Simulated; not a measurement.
# Transmission: H₂ in line between two Pt chains

The transmission of H₂ in line between two Pt chains, at zero bias (PBE). The grey steps count the channels that the perfect lead has open at each energy, the most that could pass. Spin–orbit coupling is left out. Both spins are treated alike.

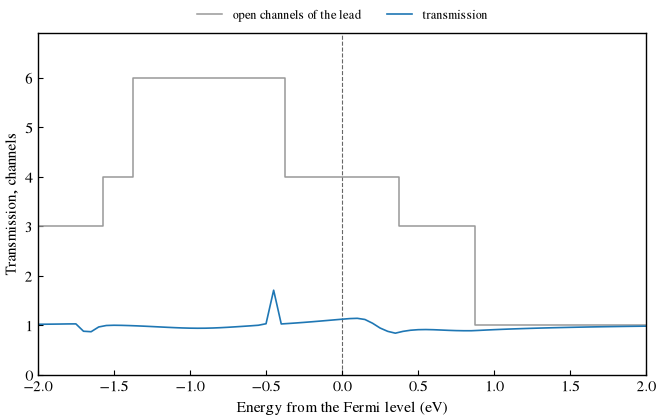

At the Fermi level the lead offers four channels for each spin, of which 1.12 get through. That makes a conductance of 1.12 G₀ (G₀ = 2e²/h). Within this window the smallest share passes near −0.9 eV: 0.94 of six channels. From 1.4 to 2.0 eV over 95 % of what the lead offers passes. The leads are straight, evenly spaced chains, which a free chain of such atoms needn't be.

Unless a measurement is named, the values are calculated.

Run time: 3.7 min on 1 thread of Intel Xeon 6975P-C (Granite Rapids), shared host (SCF and transmission, PBE, HPt6, 14 atoms, k-mesh 1×1×3, cutoff 420 eV).
